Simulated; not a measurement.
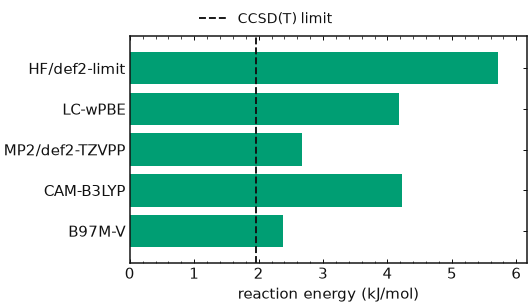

Electronic reaction energy of CH₅ClINSi (NC[SiH](Cl)I) + C₄H₉Cl (CC(C)CCl) → CH₃Cl₂ISi (ClC[SiH](Cl)I) + C₄H₁₁N (CC(C)CN) (SMILES in brackets) at several levels (functionals in def2-TZVPP unless a basis is named), isolated molecules at PBE0-D4 triple-zeta geometries, minima by their frequencies, no zero-point or thermal terms. The line is frozen-core CCSD(T) at the basis limit (MP2 extrapolated from triple and quadruple zeta, plus CCSD(T) less MP2 in a smaller set). No dispersion term is added to LC-wPBE and CAM-B3LYP. The distance of MP2/def2-TZVPP to the limit includes basis error. Core potentials past Kr.

Question: What range do the values span, the line included?

Answer: From 2.0 kJ/mol (CCSD(T) limit) to 5.7 kJ/mol (HF/def2-limit).

Question: Give the values.

Answer:
| level | kJ/mol | less CCSD(T) limit |
| --- | --- | --- |
| HF/def2-limit | 5.7 | 3.7 |
| LC-wPBE | 4.2 | 2.2 |
| MP2/def2-TZVPP | 2.7 | 0.7 |
| CAM-B3LYP | 4.2 | 2.3 |
| B97M-V | 2.4 | 0.4 |
| CCSD(T) limit | 2.0 | 0.0 |

Known limits of this run: outer-core shells are correlated without core-valence functions, which makes the correlated values less sure; spin-orbit coupling is left out, and with I it can shift these values; one conformer of each flexible molecule.
